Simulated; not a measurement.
Strength of the C–Ge bond: GeH2(CH3)(CN) → GeH2(CN) + CH3

Species: GeH2(CH3)(CN), singlet; GeH2(CN), doublet; CH3 `[CH3]`, doublet. 

Shapes, held fixed at every level: PBE0-D4/def2-TZVP. Programs: an electronic-structure code. The zero-point and thermal change to 298 K, harmonic and unscaled (PBE0-D4/def2-TZVP), is -17.5 kJ/mol.

```csv
level,kind,ΔH(298 K) (kJ/mol),less CCSD(T)/def2-TZVPP
SPW92/def2-TZVPP,LDA,+388.6,+49.2
r2SCAN-D4/def2-TZVPP,meta-GGA,+312.5,-26.9
B2PLYP/def2-TZVPP,double hybrid,+326.8,-12.6
MP2/def2-TZVPP,perturbation theory,+363.4,+24.0
CCSD(T)/def2-SVP,coupled cluster or CI,+323.3,-16.1
CCSD/def2-SVP,coupled cluster or CI,+317.0,-22.4
CCSD/def2-TZVPP,coupled cluster or CI,+330.6,-8.8
CCSD(T)/def2-TZVPP,coupled cluster or CI,+339.4,0.0
```

The highest level, CCSD(T)/def2-TZVPP, gives ΔH(298 K) = +339.4 kJ/mol; the levels span +312.5 to +388.6. The column of differences is taken from that level and isn't an error. No measured value is set beside it here. Spin contamination: GeH2(CN) (⟨S²⟩ up to 0.80). Open shells run unrestricted unless RO is named. Relativity is left out for Ge unless named. Correlated rows may include outer-core shells of Ge, which these sets cover unevenly.

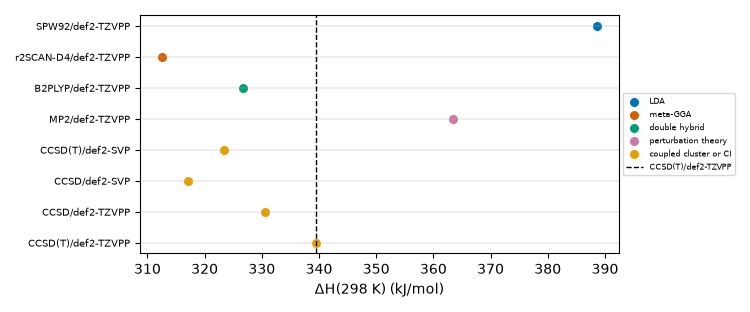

The values of the table, level by level.

Run times: 18 timed runs behind this (inputs of 4 to 9 atoms) took 0.25 s to 4.5 min of wall time each (median 4.9 s), on 2 threads (processor not recorded). Of these: r2SCAN-D4/def2-TZVPP single point (3 runs), 0.9 to 6 s each; PBE0-D4/def2-TZVP vibrational analysis (3 runs), 3.1 s to 4.5 min each. Each time covers all that its run computed. The program was a development build.
